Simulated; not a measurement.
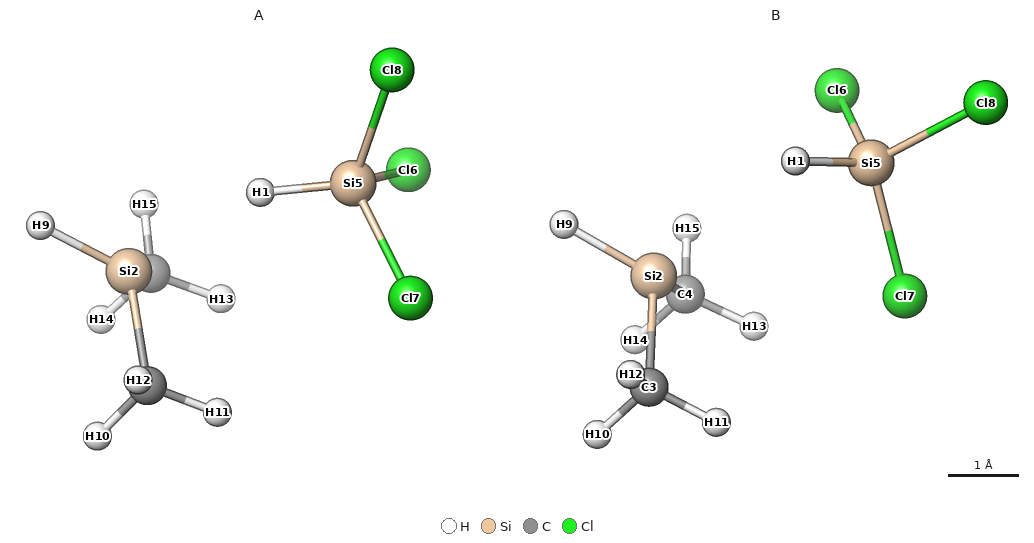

Two geometries of C2H8Cl3Si2 (multiplicity 2) (started from a transition state, displaced along its imaginary mode), drawn at one scale. One is the start of a relaxation, the other its converged end. The picture is a ball-and-stick view, seen from a free direction.

Method: UKS PBE0-D4/def2-TZVP. Set-up: force threshold 0.005 eV/Å; at most 200 steps.

### Which one is relaxed?

Structure B is the relaxed one. Over 53 accepted moves (55 points after the start) the energy falls by 44.7 kJ/mol. The largest force component goes from 3.8 to 0.0029 eV/Å. The line search rejected the trial steps at points 26, 49 of the run, counted from 0. The largest move after the best rigid fit is that of Cl6, 1.75 Å. By element the largest moves are Cl 1.75 Å, H 1.31 Å, C 0.39 Å, Si 0.33 Å. Among the contacts that change: H1–Si5 1.344 → 1.467 Å, Si5–Cl6 2.045 → 2.032 Å, Si2–H9 1.482 → 1.494 Å, Si2–C3 1.865 → 1.874 Å. Bond angles that change, for instance: H1–Si5–Cl8 112.3° → 108.9°, C3–Si2–H9 113.8° → 110.7°.

Limits of the set-up: the start holds two separate molecules, 2.3 Å apart at their closest, whose relative position is a soft coordinate.

The PBE0-D4/def2-TZVP run behind this (15 atoms in its input) needed 1.8 min of wall time on one NVIDIA H100 GPU, with 4 threads of AMD EPYC 7R13. Launch command: `dft run in.yaml --threads 4 --pin off --events-out ev --progress --plain --max-ram 66560MiB --backend cuda --devices 0, --max-vram 37GiB`. The host and GPU were shared with other jobs. The program was a development build.
